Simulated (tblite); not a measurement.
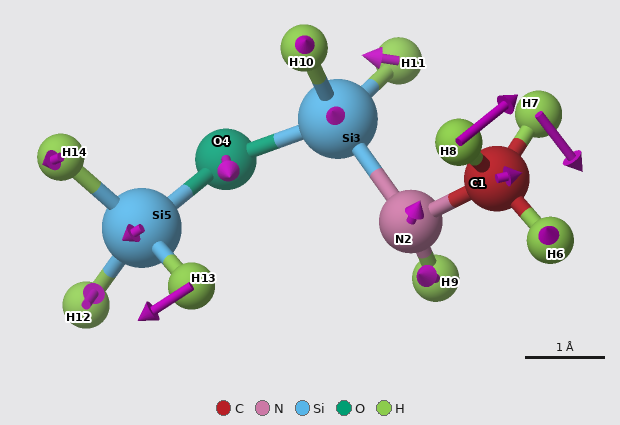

A relaxation of CH$_{9}$NOSi$_{2}$. The starting structure is drawn; purple arrows show the displacements, at their true length. The two geometries are superimposed by the best rigid fit.

The picture is a ball-and-stick view, seen at a tilt.

Computed with GFN2-xTB geometry optimisation, gas phase in tblite 0.8.0. 

**Which element moves most?**

Hydrogen: up to 1.13 Å, against 0.67 Å for oxygen.

**What happened in the run?**

Over 83 geometry steps the energy falls by 16.7 kcal/mol. H8 moves most after the best rigid fit: 1.13 Å. Largest moves by element: H 1.13 Å, O 0.67 Å, C 0.35 Å, N 0.35 Å, Si 0.34 Å. Near-neighbour distances that change, for instance: O4–Si5 1.713 → 1.614 Å, Si3–O4 1.714 → 1.621 Å, N2–Si3 1.758 → 1.714 Å, C1–H8 1.128 → 1.087 Å. Among the angles between lasting bonds that change: Si3–O4–Si5 113.4° → 154.9°, C1–N2–Si3 110.1° → 123.7°, N2–Si3–O4 114.1° → 106.2°. Among other motions, groups turn about C1–N2 by about 30°, O4–Si5 by about 25°, Si3–O4 by about 25°. Cost: 0.46 s on 1 thread of Arm Neoverse V1 (shared host).
